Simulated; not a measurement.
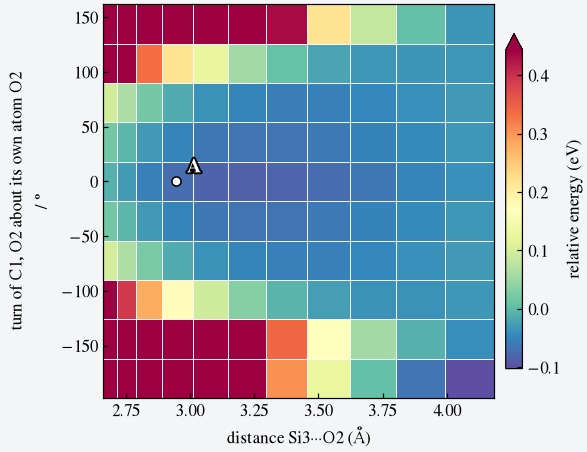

The pair CO···ClH₃Si. The turn is about an axis along (0.19, −0.98, 0.03) in the frame of the relaxed pair, normal to the line between the partners. First axis: distance Si3···O2. Second axis: turn of C1, O2 about its own atom O2. The grid has 11 × 10 points. Points are written as (first, second). Energies: eV, counted from the two partners far apart, frozen as in the relaxed pair, each in its own basis (no counterpoise correction). Energies and slopes of some neighbouring points disagree (a jump in structure or state, or too coarse a mesh). Level of theory: RKS PBE0-D4/def2-SVPD.

Drawn: one coloured cell a grid point, one colour for all values above the top of the scale, the point A.

### Which way does the force act at A, and how strong is it?

A, at (2.947 Å, 0°), is not a stationary point. The computed force is 0.12 eV for each Å towards larger values of distance Si3···O2 and nearly zero along the second coordinate.

Run time: the run behind this (7 atoms in its input) took 10 min (wall time) on one thread of Arm Neoverse V1. The command was `dft run input.yaml --threads 1 --pin off --max-ram 2560MiB --backend cpu --events-out ev --progress --plain --runs-dir out`. The host was shared, so the time is rough. The program was a development build.
